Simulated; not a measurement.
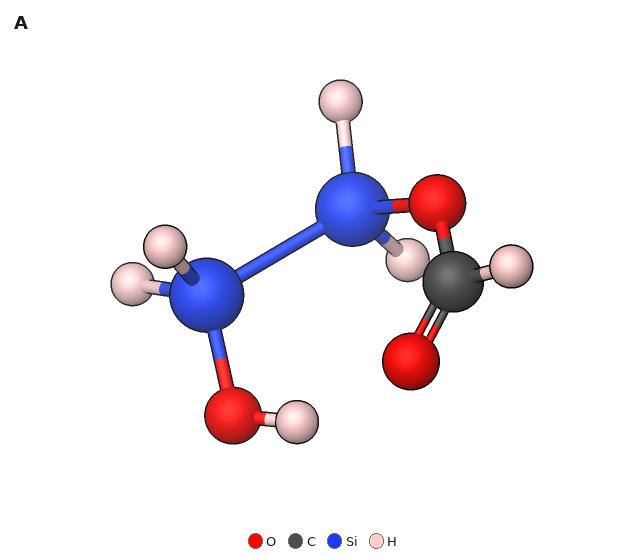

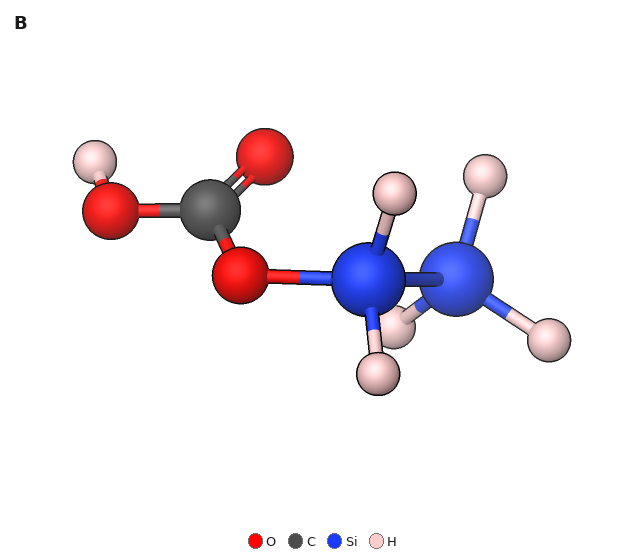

2 stationary structures of one formula. Geometries: PBE-D4/def2-SVP. Electronic energies: PBE-D4/def2-SVP, without zero-point energy. No frequency run is at hand to confirm each as a minimum. Each is one conformer, not always the lowest.

> Are they conformers, stereoisomers or constitutional isomers?

They are constitutional isomers of CH6O3Si2: A `O=CO[SiH2][SiH2]O`, B `O=C(O)O[SiH2][SiH3]`.

> Which structure is the most stable?

A is lowest; B lies 0.552 eV above it.

Of two timed runs behind this (inputs of 12 atoms), the shorter needed 24 s of wall time and the longer 25 s, on 2 threads of AMD EPYC 7R13. The hosts were shared with other jobs. The program was a development build.
